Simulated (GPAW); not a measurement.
# Eigenchannels: Ir chain with two Mg atoms in line

The transmission of an Ir chain with two Mg atoms in line is taken apart here into eigenchannels, independent ways through the junction (PBE in GPAW, DZP basis). They are numbered by size at each energy, so that one number can stand for different waves at different energies. The atoms stand where they were built, without relaxation. Spin–orbit coupling is left out. Both spins are treated alike.

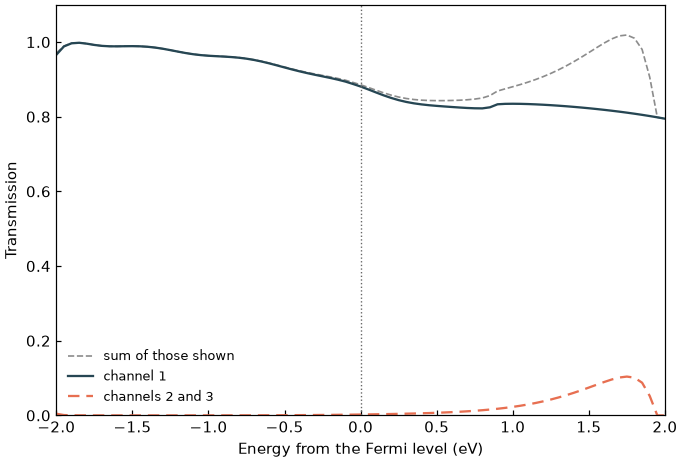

At the Fermi level channel 1, channel 2 and channel 3 pass 0.88, 0.00 and 0.00 of an electron wave for each spin; at low temperature practically all the current takes one of them. The leads are straight, evenly spaced chains, which a free chain of such atoms needn't be.

Unless a measurement is named, the values are calculated.

Measured cost: 2 min on 2 threads of Arm Neoverse V2, shared host (GPAW, transmission, PBE, LCAO, MgIr7, 16 atoms, k-mesh 1×1×2, basis dzp, transverse mesh 1×1).
